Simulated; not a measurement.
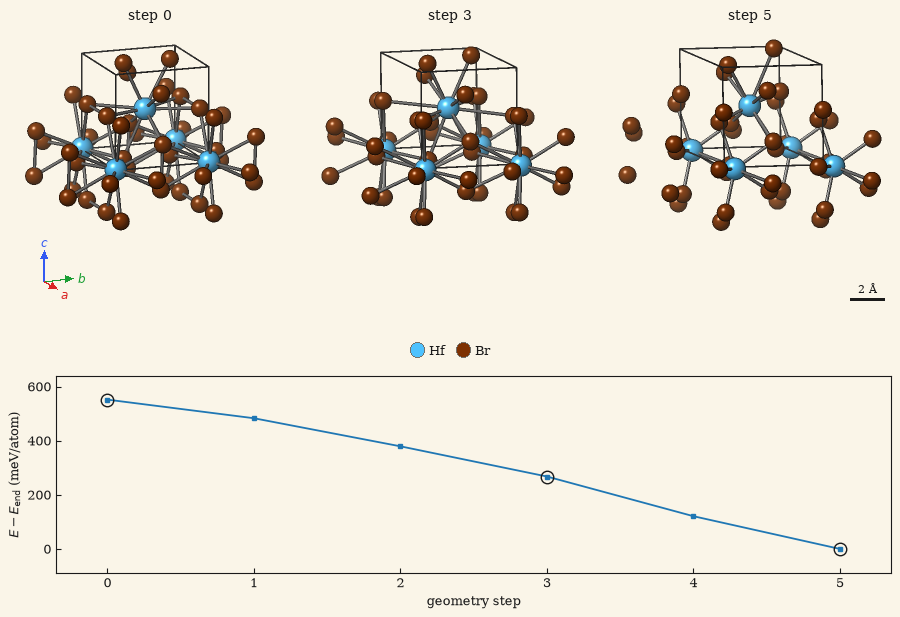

Frames of a relaxation of solid HfBr₃ (a generated structure, set up in P1) (coarse preliminary run), marked on the history of the run. The picture is a ball-and-stick view of the cell of the calculation, reduced to other axes, seen slightly off an axis. Lengths and directions refer to the drawn axes.

All numbers below come from DFT PBE, scalar-relativistic, plane waves, PAW. Set-up: plane-wave cutoff 420 eV; k-point mesh 4 × 4 × 4; occupations gaussian; smearing width 0.2 eV; no spin polarisation; cell and atoms relaxed; force threshold 0.025 eV/Å; at most 60 steps.

Describe the path.

Answer. The run was cut off at its time limit before the relaxation converged, so the last structure is only a point on the way. The atom that moves furthest relative to the cell is a Br atom (0.78 Å along [0 2 −3]). Largest moves by element: Br 0.78 Å, Hf 0.59 Å. The volume changes by +3.3 %, with a 5.695 → 5.586 Å (−1.9 %), b 5.848 → 6.045 Å (+3.4 %), c 5.858 → 6.157 Å (+5.1 %), α 89.9° → 93.2°, β 89.4° → 87.7°, γ 88.9° → 76.4°. Some distances before and after: Br–Hf 3.320 → 4.304 Å, Br–Hf 3.275 → 4.153 Å, Br–Hf 3.207 → 4.073 Å, Br–Hf 3.338 → 4.092 Å. Among the angles between lasting bonds that change: Hf–Br–Hf 102.5° → 124.5°, Hf–Br–Hf 108.2° → 126.7°, Hf–Br–Hf 124.0° → 140.2°. The space group stays P1 (No. 1). The energy falls by 552 meV per atom in 5 geometry steps. Largest force component: 1.6 eV/Å at the start, 1.1 eV/Å at the end. The pressure goes from −0.11 to 2.99 GPa. From step 0 to 3: a Br atom moves most (0.58 Å), volume −1.3 %, energy −284 meV per atom. From step 3 to 5: a Hf atom moves most (0.41 Å), volume +4.7 %, energy −268 meV per atom.

Timing: the PBE cell relaxation behind this (8 atoms in its input) was stopped at its time limit after 5.3 min of wall time on one thread of Arm Neoverse V2, with a peak memory of 0.56 GiB. The command was `dft run input.yaml --threads 1 --pin off --max-ram 2048MiB --backend cpu --events-out ev --progress --plain --runs-dir out`. The host was shared, so the time is rough. The program was a development build.
